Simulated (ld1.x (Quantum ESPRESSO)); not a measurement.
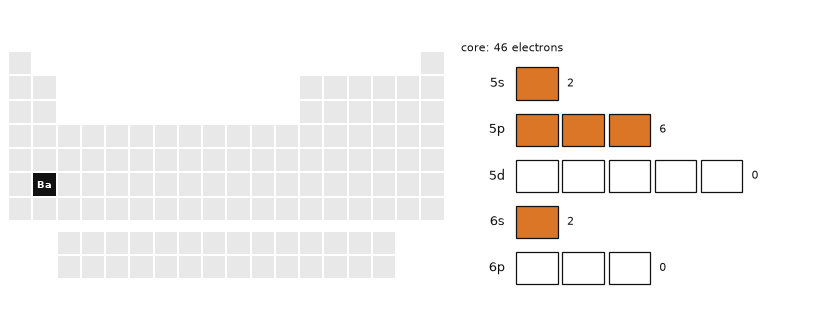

Left, the place of barium in the periodic table; right, the valence shells of the reference configuration: a box for each of the 2l + 1 orbitals, shaded by the share of the shell that is filled, with the electron count at the right.

**Pseudopotential generation for Ba (part 1 of 2)**

- system: barium (Ba, Z = 56), core [Kr] 4d10, reference valence 5s2 5p6 5d0 6s2 6p0, valence charge 10.
- method: ultrasoft potential, PBEsol, fully relativistic, made with ld1.x (Quantum ESPRESSO) 7.5

## Input file
```
 &input
   title='Ba', zed=56., rel=2, dft='PBESOL', iswitch=3,
   config='[Xe] 5d0 6s2 6p0', rel_dist='average',
   nld=5, rlderiv=3.60, eminld=-4.0, emaxld=5.0, deld=0.02
 /
 &inputp
   pseudotype=3, tm=.true., lloc=-1, rcloc=2.28,
   nlcc=.false.,
   file_pseudopw='Ba.UPF', file_wfcaegen='ae.wfc', file_wfcncgen='nc.wfc', file_beta='beta', file_chi='chi', file_wfcusgen='us.wfc'
 /
6
5S  1  0   2.00   0.00  2.60  3.30  0.0
6S  2  0   2.00   0.00  2.60  3.30  0.0
5P  2  1   6.00   0.00  2.50  2.95  0.0
6P  3  1   0.00   0.00  2.50  2.95  0.0
5D  3  2   0.00   0.00  2.40  3.20  0.0
5D  3  2   0.00   0.30  2.40  3.20  0.0
 &test
   configts(1)='5s2 5p6 5d0 6s2 6p0'
 /
```

## Input of the test run
```
 &input
   title='Ba', zed=56., rel=2, dft='PBESOL', iswitch=2,
   config='[Xe] 5d0 6s2 6p0', rel_dist='average'
 /
 &test
   file_pseudo='Ba.UPF', nconf=8,
   configts(1)='5s2 5p6 5d0 6s2 6p0',
   configts(2)='5s2 5p6 5d0 6s1 6p0',
   configts(3)='5s2 5p6 5d0 6s0 6p0',
   configts(4)='5s2 5p6 5d0 6s1.5 6p0',
   configts(5)='5s2 5p5 5d0 6s2 6p0',
   configts(6)='5s2 5p6 5d0 6s1 6p1',
   configts(7)='5s2 5p6 5d0 6s0 6p2',
   configts(8)='5s1 5p6 5d0 6s2 6p0'
 /
```

Run as:
```bash
ld1.x < Ba.in > Ba.out
```

## Log
```
     Program LD1 v.7.5
     --------------------------- All-electron run ----------------------------

     Ba
     dirac relativistic calculation

     atomic number is 56.00
     dft =PBESOL   lsd =0 sic =0 latt =0  beta=0.20 tr2=1.0E-14
     Exchange-correlation= PBESOL
                           (   1   4  10   8   0   0   0)
     mesh =1251 r(mesh) =  99.44933 a.u. xmin = -7.00 dx = 0.01250
     1 Ry =  13.60569312 eV, c = 137.03599908

     n l j   nl                  e(Ry)          e(Ha)          e(eV)
     Spin orbit split results
     1 0 0.5 1S 1( 2.00)     -2735.0557     -1367.5279    -37212.3291
     2 0 0.5 2S 1( 2.00)      -432.1570      -216.0785     -5879.7952
     2 1 0.5 2P 1( 2.00)      -407.1186      -203.5593     -5539.1305
     2 1 1.5 2P 1( 4.00)      -379.0812      -189.5406     -5157.6624
     3 0 0.5 3S 1( 2.00)       -91.2075       -45.6038     -1240.9413
     3 1 0.5 3P 1( 2.00)       -80.6983       -40.3492     -1097.9565
     3 1 1.5 3P 1( 4.00)       -75.2799       -37.6400     -1024.2353
     4 0 0.5 4S 1( 2.00)       -17.8823        -8.9412      -243.3011
     4 1 0.5 4P 1( 2.00)       -14.0630        -7.0315      -191.3366
     4 1 1.5 4P 1( 4.00)       -12.9304        -6.4652      -175.9267
     3 2 1.5 3D 1( 4.00)       -56.8303       -28.4152      -773.2159
     3 2 2.5 3D 1( 6.00)       -55.6748       -27.8374      -757.4948
     5 0 0.5 5S 1( 2.00)        -2.4740        -1.2370       -33.6610
     5 1 0.5 5P 1( 2.00)        -1.4834        -0.7417       -20.1821
     5 1 1.5 5P 1( 4.00)        -1.3299        -0.6649       -18.0937
     4 2 1.5 4D 1( 4.00)        -6.6924        -3.3462       -91.0541
     4 2 2.5 4D 1( 6.00)        -6.5000        -3.2500       -88.4365
     5 2 1.5 5D 1( 0.00)        -0.1544        -0.0772        -2.1012
     5 2 2.5 5D 1( 0.00)        -0.1454        -0.0727        -1.9781
     6 0 0.5 6S 1( 2.00)        -0.2386        -0.1193        -3.2459
     6 1 0.5 6P 1( 0.00)        -0.0976        -0.0488        -1.3277
     6 1 1.5 6P 1( 0.00)        -0.0873        -0.0436        -1.1874
     Averaged results
     1 0     1S 1( 2.00)     -2735.0557     -1367.5279    -37212.3291
     2 0     2S 1( 2.00)      -432.1570      -216.0785     -5879.7952
     2 1     2P 1( 6.00)      -388.4270      -194.2135     -5284.8185
     3 0     3S 1( 2.00)       -91.2075       -45.6038     -1240.9413
     3 1     3P 1( 6.00)       -77.0860       -38.5430     -1048.8090
     4 0     4S 1( 2.00)       -17.8823        -8.9412      -243.3011
     4 1     4P 1( 6.00)       -13.3079        -6.6540      -181.0634
     3 2     3D 1(10.00)       -56.1370       -28.0685      -763.7833
     5 0     5S 1( 2.00)        -2.4740        -1.2370       -33.6610
     5 1     5P 1( 6.00)        -1.3810        -0.6905       -18.7898
     4 2     4D 1(10.00)        -6.5769        -3.2885       -89.4835
     5 2     5D 1( 0.00)        -0.1490        -0.0745        -2.0273
     6 0     6S 1( 2.00)        -0.2386        -0.1193        -3.2459
     6 1     6P 1( 0.00)        -0.0907        -0.0454        -1.2342

     final scf error:  8.3E-15 reached in  23 iterations

     Etot =  -16272.245269 Ry,   -8136.122635 Ha, -221395.175557 eV

     Ekin =   17370.621748 Ry,    8685.310874 Ha,  236339.348862 eV
     Encl =  -39581.766478 Ry,  -19790.883239 Ha, -538537.367966 eV
     Eh   =    6328.815734 Ry,    3164.407867 Ha,   86107.924709 eV
     Exc  =    -389.916274 Ry,    -194.958137 Ha,   -5305.081162 eV

     normalization and overlap integrals

     s(1S/1S) =  1.000000  <r> =   0.0256  <r2> =    0.0009  r(max) =   0.0164
     s(2S/2S) =  1.000000  <r> =   0.1093  <r2> =    0.0142  r(max) =   0.0930
     s(2P/2P) =  1.000000  <r> =   0.0920  <r2> =    0.0104  r(max) =   0.0715
     s(2P/2P) =  1.000000  <r> =   0.0979  <r2> =    0.0117  r(max) =   0.0761
     s(3S/3S) =  1.000000  <r> =   0.2918  <r2> =    0.0974  r(max) =   0.2657
     s(3P/3P) =  1.000000  <r> =   0.2817  <r2> =    0.0922  r(max) =   0.2528
     s(3P/3P) =  1.000000  <r> =   0.2936  <r2> =    0.0999  r(max) =   0.2657
     s(4S/4S) =  1.000000  <r> =   0.6741  <r2> =    0.5130  r(max) =   0.6217
     s(4P/4P) =  1.000000  <r> =   0.6971  <r2> =    0.5530  r(max) =   0.6374
     s(4P/4P) =  1.000000  <r> =   0.7244  <r2> =    0.5971  r(max) =   0.6618
     s(3D/3D) =  1.000000  <r> =   0.2645  <r2> =    0.0827  r(max) =   0.2122
     s(3D/3D) =  1.000000  <r> =   0.2682  <r2> =    0.0849  r(max) =   0.2175
     s(5S/5S) =  1.000000  <r> =   1.6382  <r2> =    3.0186  r(max) =   1.4728
     s(5P/5P) =  1.000000  <r> =   1.8620  <r2> =    3.9368  r(max) =   1.6277
     s(5P/5P) =  1.000000  <r> =   1.9483  <r2> =    4.3137  r(max) =   1.6899
     s(4D/4D) =  1.000000  <r> =   0.7951  <r2> =    0.7348  r(max) =   0.6870
     s(4D/4D) =  1.000000  <r> =   0.8051  <r2> =    0.7533  r(max) =   0.6957
     s(5D/5D) =  1.000000  <r> =   3.5014  <r2> =   14.9992  r(max) =   2.4587
     s(5D/5D) =  1.000000  <r> =   3.5880  <r2> =   15.7618  r(max) =   2.5210
     s(6S/6S) =  1.000000  <r> =   4.7670  <r2> =   25.6681  r(max) =   4.1564
     s(6P/6P) =  1.000000  <r> =   6.1951  <r2> =   43.7753  r(max) =   5.2051
     s(6P/6P) =  1.000000  <r> =   6.4614  <r2> =   47.6370  r(max) =   5.4720

     ------------------------ End of All-electron run ------------------------

     --------------------- Generating US pseudopotential ---------------------

      Generating local potential from pseudized AE potential:
      Matching radius rcloc =   2.2800

      Local pseudo, rcloc= 2.281 Estimated cut-off energy=     4.80 Ry

     Fully relativistic calculation: |psi|^2

     Wfc 5S LC norm =  0.99982239 SC norm =  0.00017758 missing  0.00000003

     Wfc 6S LC norm =  0.99997933 SC norm =  0.00001928 missing  0.00000139

     Wfc 5P LC norm =  0.99986206 SC norm =  0.00013789 missing  0.00000005

     Wfc 5P LC norm =  0.99987332 SC norm =  0.00012647 missing  0.00000022

     Wfc 6P LC norm =  0.99998819 SC norm =  0.00001140 missing  0.00000040

     Wfc 6P LC norm =  0.99998902 SC norm =  0.00000915 missing  0.00000183

     Wfc 5D LC norm =  0.99995792 SC norm =  0.00004201 missing  0.00000007

     Wfc 5D LC norm =  0.99995992 SC norm =  0.00003714 missing  0.00000294

      Wfc   5S  rcut= 2.585  Using Troullier-Martins method
      Wfc-us  5S rcutus= 3.319  Estimated cut-off energy=     5.31 Ry

      Wfc   6S  rcut= 2.585  Using Troullier-Martins method
      Wfc-us  6S rcutus= 3.319  Estimated cut-off energy=    10.81 Ry

      Wfc   5P  rcut= 2.521  Using Troullier-Martins method
      Wfc-us  5P rcutus= 2.929  Estimated cut-off energy=     9.97 Ry

      Wfc   5P  rcut= 2.521  Using Troullier-Martins method
      Wfc-us  5P rcutus= 2.929  Estimated cut-off energy=     9.88 Ry

      Wfc   6P  rcut= 2.521  Using Troullier-Martins method
      Wfc-us  6P rcutus= 2.929  Estimated cut-off energy=    18.39 Ry

      Wfc   6P  rcut= 2.521  Using Troullier-Martins method
      Wfc-us  6P rcutus= 2.929  Estimated cut-off energy=    17.97 Ry

      Wfc   5D  rcut= 2.398  Using Troullier-Martins method
      Wfc-us  5D rcutus= 3.237  Estimated cut-off energy=    10.83 Ry

      Wfc   5D  rcut= 2.398  Using Troullier-Martins method
      Wfc-us  5D rcutus= 3.237  Estimated cut-off energy=    10.80 Ry

      Wfc   5D  rcut= 2.398  Using Troullier-Martins method
      Wfc-us  5D rcutus= 3.237  Estimated cut-off energy=    12.87 Ry

      Wfc   5D  rcut= 2.398  Using Troullier-Martins method
      Wfc-us  5D rcutus= 3.237  Estimated cut-off energy=    12.68 Ry

     ------------------- End of pseudopotential generation -------------------

     --------------------------- All-electron run ----------------------------

     Ba
     dirac relativistic calculation

     atomic number is 56.00
     dft =PBESOL   lsd =0 sic =0 latt =0  beta=0.20 tr2=1.0E-14
     Exchange-correlation= PBESOL
                           (   1   4  10   8   0   0   0)
     mesh =1251 r(mesh) =  99.44933 a.u. xmin = -7.00 dx = 0.01250
     1 Ry =  13.60569312 eV, c = 137.03599908

     n l j   nl                  e(Ry)          e(Ha)          e(eV)
     Spin orbit split results
     1 0 0.5 1S 1( 2.00)     -2735.0557     -1367.5279    -37212.3291
     2 0 0.5 2S 1( 2.00)      -432.1570      -216.0785     -5879.7952
     2 1 0.5 2P 1( 2.00)      -407.1186      -203.5593     -5539.1305
     2 1 1.5 2P 1( 4.00)      -379.0812      -189.5406     -5157.6624
     3 0 0.5 3S 1( 2.00)       -91.2075       -45.6038     -1240.9413
     3 1 0.5 3P 1( 2.00)       -80.6983       -40.3492     -1097.9565
     3 1 1.5 3P 1( 4.00)       -75.2799       -37.6400     -1024.2353
     4 0 0.5 4S 1( 2.00)       -17.8823        -8.9412      -243.3011
     4 1 0.5 4P 1( 2.00)       -14.0630        -7.0315      -191.3366
     4 1 1.5 4P 1( 4.00)       -12.9304        -6.4652      -175.9267
     3 2 1.5 3D 1( 4.00)       -56.8303       -28.4152      -773.2159
     3 2 2.5 3D 1( 6.00)       -55.6748       -27.8374      -757.4948
     5 0 0.5 5S 1( 2.00)        -2.4740        -1.2370       -33.6610
     5 1 0.5 5P 1( 2.00)        -1.4834        -0.7417       -20.1821
     5 1 1.5 5P 1( 4.00)        -1.3299        -0.6649       -18.0937
     4 2 1.5 4D 1( 4.00)        -6.6924        -3.3462       -91.0541
     4 2 2.5 4D 1( 6.00)        -6.5000        -3.2500       -88.4365
     5 2 1.5 5D 1( 0.00)        -0.1544        -0.0772        -2.1012
     5 2 2.5 5D 1( 0.00)        -0.1454        -0.0727        -1.9781
     6 0 0.5 6S 1( 2.00)        -0.2386        -0.1193        -3.2459
     6 1 0.5 6P 1( 0.00)        -0.0976        -0.0488        -1.3277
     6 1 1.5 6P 1( 0.00)        -0.0873        -0.0436        -1.1874
     Averaged results
     1 0     1S 1( 2.00)     -2735.0557     -1367.5279    -37212.3291
     2 0     2S 1( 2.00)      -432.1570      -216.0785     -5879.7952
     2 1     2P 1( 6.00)      -388.4270      -194.2135     -5284.8185
     3 0     3S 1( 2.00)       -91.2075       -45.6038     -1240.9413
     3 1     3P 1( 6.00)       -77.0860       -38.5430     -1048.8090
     4 0     4S 1( 2.00)       -17.8823        -8.9412      -243.3011
     4 1     4P 1( 6.00)       -13.3079        -6.6540      -181.0634
     3 2     3D 1(10.00)       -56.1370       -28.0685      -763.7833
     5 0     5S 1( 2.00)        -2.4740        -1.2370       -33.6610
     5 1     5P 1( 6.00)        -1.3810        -0.6905       -18.7898
     4 2     4D 1(10.00)        -6.5769        -3.2885       -89.4835
     5 2     5D 1( 0.00)        -0.1490        -0.0745        -2.0273
     6 0     6S 1( 2.00)        -0.2386        -0.1193        -3.2459
     6 1     6P 1( 0.00)        -0.0907        -0.0454        -1.2342

     final scf error:  8.3E-15 reached in  23 iterations

     Etot =  -16272.245269 Ry,   -8136.122635 Ha, -221395.175557 eV

     Ekin =   17370.621748 Ry,    8685.310874 Ha,  236339.348862 eV
     Encl =  -39581.766478 Ry,  -19790.883239 Ha, -538537.367966 eV
     Eh   =    6328.815734 Ry,    3164.407867 Ha,   86107.924709 eV
     Exc  =    -389.916274 Ry,    -194.958137 Ha,   -5305.081162 eV

     normalization and overlap integrals

     s(1S/1S) =  1.000000  <r> =   0.0256  <r2> =    0.0009  r(max) =   0.0164
     s(2S/2S) =  1.000000  <r> =   0.1093  <r2> =    0.0142  r(max) =   0.0930
     s(2P/2P) =  1.000000  <r> =   0.0920  <r2> =    0.0104  r(max) =   0.0715
     s(2P/2P) =  1.000000  <r> =   0.0979  <r2> =    0.0117  r(max) =   0.0761
     s(3S/3S) =  1.000000  <r> =   0.2918  <r2> =    0.0974  r(max) =   0.2657
     s(3P/3P) =  1.000000  <r> =   0.2817  <r2> =    0.0922  r(max) =   0.2528
     s(3P/3P) =  1.000000  <r> =   0.2936  <r2> =    0.0999  r(max) =   0.2657
     s(4S/4S) =  1.000000  <r> =   0.6741  <r2> =    0.5130  r(max) =   0.6217
     s(4P/4P) =  1.000000  <r> =   0.6971  <r2> =    0.5530  r(max) =   0.6374
     s(4P/4P) =  1.000000  <r> =   0.7244  <r2> =    0.5971  r(max) =   0.6618
     s(3D/3D) =  1.000000  <r> =   0.2645  <r2> =    0.0827  r(max) =   0.2122
     s(3D/3D) =  1.000000  <r> =   0.2682  <r2> =    0.0849  r(max) =   0.2175
     s(5S/5S) =  1.000000  <r> =   1.6382  <r2> =    3.0186  r(max) =   1.4728
     s(5P/5P) =  1.000000  <r> =   1.8620  <r2> =    3.9368  r(max) =   1.6277
     s(5P/5P) =  1.000000  <r> =   1.9483  <r2> =    4.3137  r(max) =   1.6899
     s(4D/4D) =  1.000000  <r> =   0.7951  <r2> =    0.7348  r(max) =   0.6870
     s(4D/4D) =  1.000000  <r> =   0.8051  <r2> =    0.7533  r(max) =   0.6957
     s(5D/5D) =  1.000000  <r> =   3.5014  <r2> =   14.9992  r(max) =   2.4587
     s(5D/5D) =  1.000000  <r> =   3.5880  <r2> =   15.7618  r(max) =   2.5210
     s(6S/6S) =  1.000000  <r> =   4.7670  <r2> =   25.6681  r(max) =   4.1564
     s(6P/6P) =  1.000000  <r> =   6.1951  <r2> =   43.7753  r(max) =   5.2051
     s(6P/6P) =  1.000000  <r> =   6.4614  <r2> =   47.6370  r(max) =   5.4720

     ------------------------ End of All-electron run ------------------------

     Computing logarithmic derivative in   3.59994

       Warning: n=1, l=0 expected 0 nodes, found 1
       Setting wfc to zero for this iteration
       (This warning will only be printed once per wavefunction)

     Message from routine run_pseudo:
     Warning: convergence not achieved
     Computing logarithmic derivative in   3.59994
     Computing the partial wave expansion
     R is outside the sphere for l=    0 j= 0.50
     R is outside the sphere for l=    0 j= 0.50
     R is outside the sphere for l=    1 j= 0.50
     R is outside the sphere for l=    1 j= 0.50
     R is outside the sphere for l=    1 j= 1.50
     R is outside the sphere for l=    1 j= 1.50
     R is outside the sphere for l=    2 j= 1.50
     R is outside the sphere for l=    2 j= 1.50
     R is outside the sphere for l=    2 j= 2.50
     R is outside the sphere for l=    2 j= 2.50

     ---------------------- Testing the pseudopotential ----------------------

     Ba
     dirac relativistic calculation

     atomic number is 56.00   valence charge is 10.00
     dft =PBESOL   lsd =0 sic =0 latt =0  beta=0.20 tr2=1.0E-14
     mesh =1251 r(mesh) =  99.44933 xmin = -7.00 dx = 0.01250

     n l  j  nl             e AE (Ry)       e PS (Ry)    De AE-PS (Ry)
     1 0 0.5 5S   1( 2.00)       -2.47404       -2.59653        0.12249  !
     2 1 0.5 5P   1( 2.00)       -1.48336       -1.59618        0.11282  !
     2 1 1.5 5P   1( 4.00)       -1.32986       -1.43929        0.10943  !
     3 2 1.5 5D   1( 0.00)       -0.15443       -0.20076        0.04633  !
     3 2 2.5 5D   1( 0.00)       -0.14538       -0.18900        0.04362  !
     2 0 0.5 6S   1( 2.00)       -0.23857       -0.21342       -0.02514  !
     3 1 0.5 6P   1( 0.00)       -0.09759       -0.10451        0.00693  !
     3 1 1.5 6P   1( 0.00)       -0.08727       -0.10225        0.01498  !

     eps = 2.4E-11  iter =201

     Etot =  -16272.245269 Ry,   -8136.122635 Ha, -221395.175557 eV
     Etotps =   -51.201247 Ry,     -25.600624 Ha,    -696.628457 eV

     Ekin =      11.263409 Ry,       5.631704 Ha,     153.246480 eV
     Encl =    -100.841522 Ry,     -50.420761 Ha,   -1372.018806 eV
     Ehrt =      38.698070 Ry,      19.349035 Ha,     526.514060 eV
     Ecxc =      -6.827641 Ry,      -3.413820 Ha,     -92.894786 eV
     Epseu=       6.506438 Ry,       3.253219 Ha,      88.524595 eV

     ---------------------- End of pseudopotential test ----------------------
```

## Output of the test run (extracts)
```
     ---------------------- Testing the pseudopotential ----------------------

     Ba
     dirac relativistic calculation

     atomic number is 56.00   valence charge is 10.00
     dft =PBESOL   lsd =0 sic =0 latt =0  beta=0.20 tr2=1.0E-14
     mesh =1251 r(mesh) =  99.44933 xmin = -7.00 dx = 0.01250

     n l  j  nl             e AE (Ry)       e PS (Ry)    De AE-PS (Ry)
     1 0 0.5 5S   1( 2.00)       -2.47404       -2.59653        0.12249  !
     2 1 0.5 5P   1( 2.00)       -1.48336       -1.59618        0.11282  !
     2 1 1.5 5P   1( 4.00)       -1.32986       -1.43929        0.10943  !
     3 2 1.5 5D   1( 0.00)       -0.15443       -0.20076        0.04633  !
     3 2 2.5 5D   1( 0.00)       -0.14538       -0.18900        0.04362  !
     2 0 0.5 6S   1( 2.00)       -0.23857       -0.21342       -0.02514  !
     3 1 0.5 6P   1( 0.00)       -0.09759       -0.10451        0.00693  !
     3 1 1.5 6P   1( 0.00)       -0.08727       -0.10225        0.01498  !

     eps = 3.2E-11  iter =201

     Etot =  -16272.245269 Ry,   -8136.122635 Ha, -221395.175557 eV
     Etotps =   -51.201247 Ry,     -25.600624 Ha,    -696.628457 eV

     Ekin =      11.263408 Ry,       5.631704 Ha,     153.246480 eV
     Encl =    -100.841522 Ry,     -50.420761 Ha,   -1372.018806 eV
     Ehrt =      38.698070 Ry,      19.349035 Ha,     526.514060 eV
     Ecxc =      -6.827641 Ry,      -3.413820 Ha,     -92.894786 eV
     Epseu=       6.506438 Ry,       3.253219 Ha,      88.524596 eV

     ---------------------- End of pseudopotential test ----------------------

     ---------------------- Testing the pseudopotential ----------------------

     Ba
     dirac relativistic calculation

     atomic number is 56.00   valence charge is 10.00
     dft =PBESOL   lsd =0 sic =0 latt =0  beta=0.20 tr2=1.0E-14
     mesh =1251 r(mesh) =  99.44933 xmin = -7.00 dx = 0.01250

     n l  j  nl             e AE (Ry)       e PS (Ry)    De AE-PS (Ry)
     1 0 0.5 5S   1( 2.00)       -2.89187       -2.96407        0.07220  !
     2 1 0.5 5P   1( 2.00)       -1.89873       -1.96268        0.06395  !
     2 1 1.5 5P   1( 4.00)       -1.74406       -1.80536        0.06130  !
     3 2 1.5 5D   1( 0.00)       -0.52698       -0.56611        0.03913  !
     3 2 2.5 5D   1( 0.00)       -0.51548       -0.55398        0.03850  !
     2 0 0.5 6S   1( 1.00)       -0.55751       -0.49161       -0.06589  !
     3 1 0.5 6P   1( 0.00)       -0.37671       -0.36375       -0.01297  !
     3 1 1.5 6P   1( 0.00)       -0.35977       -0.35268       -0.00709  !

     eps = 6.8E-12  iter =201

     Etot =  -16271.849817 Ry,   -8135.924909 Ha, -221389.795154 eV
     Etotps =   -50.850363 Ry,     -25.425182 Ha,    -691.854434 eV
     dEtot_ae =       0.395452 Ry
     dEtot_ps =       0.350884 Ry,   Delta E=       0.044568 Ry

     Ekin =      10.941492 Ry,       5.470746 Ha,     148.866585 eV
     Encl =     -97.178630 Ry,     -48.589315 Ha,   -1322.182611 eV
     Ehrt =      35.276912 Ry,      17.638456 Ha,     479.966842 eV
     Ecxc =      -6.594397 Ry,      -3.297199 Ha,     -89.721343 eV
     Epseu=       6.704259 Ry,       3.352130 Ha,      91.216092 eV

     ---------------------- End of pseudopotential test ----------------------

     ---------------------- Testing the pseudopotential ----------------------

     Ba
     dirac relativistic calculation

     atomic number is 56.00   valence charge is 10.00
     dft =PBESOL   lsd =0 sic =0 latt =0  beta=0.20 tr2=1.0E-14
     mesh =1251 r(mesh) =  99.44933 xmin = -7.00 dx = 0.01250

     n l  j  nl             e AE (Ry)       e PS (Ry)    De AE-PS (Ry)
     1 0 0.5 5S   1( 2.00)       -3.37951       -3.39420        0.01470  !
     2 1 0.5 5P   1( 2.00)       -2.38089       -2.38995        0.00905  !
     2 1 1.5 5P   1( 4.00)       -2.22376       -2.23141        0.00765  !
     3 2 1.5 5D   1( 0.00)       -0.95265       -0.95411        0.00147
     3 2 2.5 5D   1( 0.00)       -0.93845       -0.93978        0.00134
     2 0 0.5 6S   1( 0.00)       -0.89670       -0.76254       -0.13415  !
     3 1 0.5 6P   1( 0.00)       -0.66864       -0.59983       -0.06881  !
     3 1 1.5 6P   1( 0.00)       -0.64307       -0.57956       -0.06351  !

     eps = 1.5E-01  iter =201

     Etot =  -16271.122833 Ry,   -8135.561417 Ha, -221379.904037 eV
     Etotps =   -50.221161 Ry,     -25.110580 Ha,    -683.293699 eV
     dEtot_ae =       1.122436 Ry
     dEtot_ps =       0.980087 Ry,   Delta E=       0.142349 Ry

     Ekin =      10.248209 Ry,       5.124105 Ha,     139.433990 eV
     Encl =     -92.895211 Ry,     -46.447606 Ha,   -1263.903737 eV
     Ehrt =      31.652028 Ry,      15.826014 Ha,     430.647774 eV
     Ecxc =      -6.370490 Ry,      -3.185245 Ha,     -86.674935 eV
     Epseu=       7.144304 Ry,       3.572152 Ha,      97.203209 eV
```

(Continued in part 2.) Outcome of the run: generated, but the overlap operator is not positive, so unusable; the Bessel test doesn't meet the 5p3/2 level; the pseudo-atom misses its reference levels by up to 1.67 eV (5s); ld1.x warns of wrong node counts.

Cost: the run behind this took 4.3 s (wall time) on one thread (processor not recorded).
